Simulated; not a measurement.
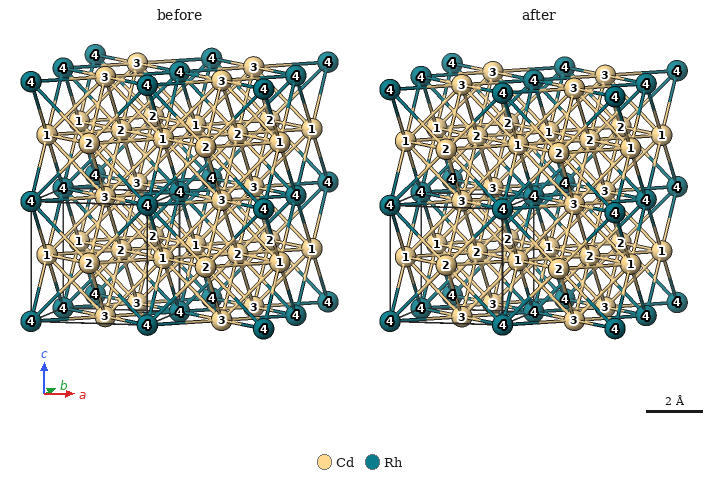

The structure of crystalline Cd$_{3}$Rh (built on the Cu3Au (L1_2)_221 type) (coarse preliminary run) before (left) and after (right) a relaxation, at one scale.

The picture is a ball-and-stick view of the cell of the calculation, repeated 2 × 2 × 2 with one cell outlined, seen slightly off an axis.

Case: Cu3Au (L1_2) type (Pm-3m, No. 221).

Computed with DFT PBE, scalar-relativistic, plane waves, PAW.

Input file:
```yaml
crystal:
  lattice:
    - [4.3532290376, 0.0, 0.0]
    - [0.0, 4.3532290376, 0.0]
    - [0.0, 0.0, 4.3532290376]
  atoms:
    - { symbol: Cd, position: [0.0, 0.5, 0.5] }
    - { symbol: Cd, position: [0.5, 0.0, 0.5] }
    - { symbol: Cd, position: [0.5, 0.5, 0.0] }
    - { symbol: Rh, position: [0.0, 0.0, 0.0] }
basis:
  ecutwfc: 420
kpoints:
  mp_grid: { grid: [4, 4, 4] }
hamiltonian:
  xc: pbe
scf:
  occupations: { method: gaussian, width: 0.1 }
  lower_state_search: "off"
output:
  forces: true
  stress: true
  eigenvalues: true
relax:
  adjacent_minimum: "off"
  f_tol: 0.04
  max_steps: 70
  cell: { stress_tol: 0.4 }
```

Launched with:
```bash
dft run input.yaml --threads 1 --pin off --max-ram 2560MiB --backend cpu --events-out ev --progress --plain --runs-dir out
```

Q: What changed between the two?

A: The atoms keep their places relative to the cell (all moves are under 0.005 Å). The drawn cell changes as follows: a = b = c 4.353 → 4.210 Å (−3.3 %); the volume changes by −9.6 %. Some distances before and after: Cd1–Rh4 3.078 → 2.977 Å, Cd1–Cd2 3.078 → 2.977 Å. The space group stays Pm-3m (No. 221). After 3 accepted moves (4 points after the start) the energy has fallen by 0.199 eV per cell of the calculation. All forces vanish by symmetry, so only the cell relaxes. Pressure: −7.17 GPa at the start and −0.12 GPa at the end. At 1 point the geometry stayed and the basis and grid were re-selected for the new cell (energy shift of 3.7 meV per cell of the calculation at most each time).

Time and hardware: the PBE cell relaxation behind this (4 atoms in its input) needed 19 s on one thread of Arm Neoverse N1, with a peak memory of 0.34 GiB. The host was shared, so the time is rough. The program was a development build.
